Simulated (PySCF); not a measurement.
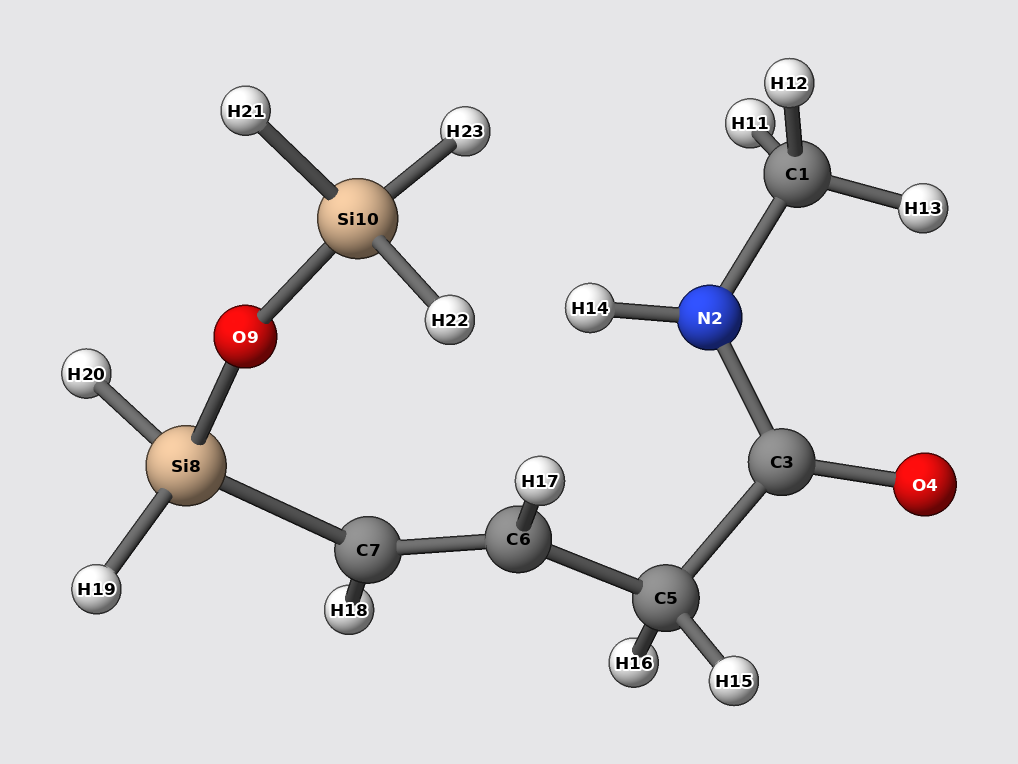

The questions are on isotropic NMR shieldings of the H atoms. The computed structure is the end point of a GFN2-xTB optimisation. No frequency run is at hand to confirm it as a minimum. Properties computed with GIAO PBE0/pcSseg-1 NMR shielding, non-relativistic, gas phase (PySCF 2.14.0).

Which H atom is the most shielded (lowest chemical shift)?

H11 (29.30 ppm).

Which H atom is the least shielded (highest chemical shift)?

H17 (25.14 ppm).

How wide is the range of H shifts?

4.16 ppm.

Give the isotropic NMR shieldings of the H atoms atom by atom.

| atom | σ (ppm) |
| --- | --- |
| H11 | 29.30 |
| H12 | 29.24 |
| H13 | 27.32 |
| H14 | 26.56 |
| H15 | 28.48 |
| H16 | 28.59 |
| H17 | 25.14 |
| H18 | 25.77 |
| H19 | 26.36 |
| H20 | 26.43 |
| H21 | 26.49 |
| H22 | 26.46 |
| H23 | 26.50 |

The geometry is semi-empirical. Around Si such bond lengths and angles can be off by a tenth of an ångström or more and by several degrees, and values that hang on the shape move with them.

Run time: the PBE0/pcSseg-1 NMR shielding run behind this (23 atoms in its input) took 2 min on one thread of Arm Neoverse N1, with a peak memory of 1.1 GiB. The host was shared with other jobs.
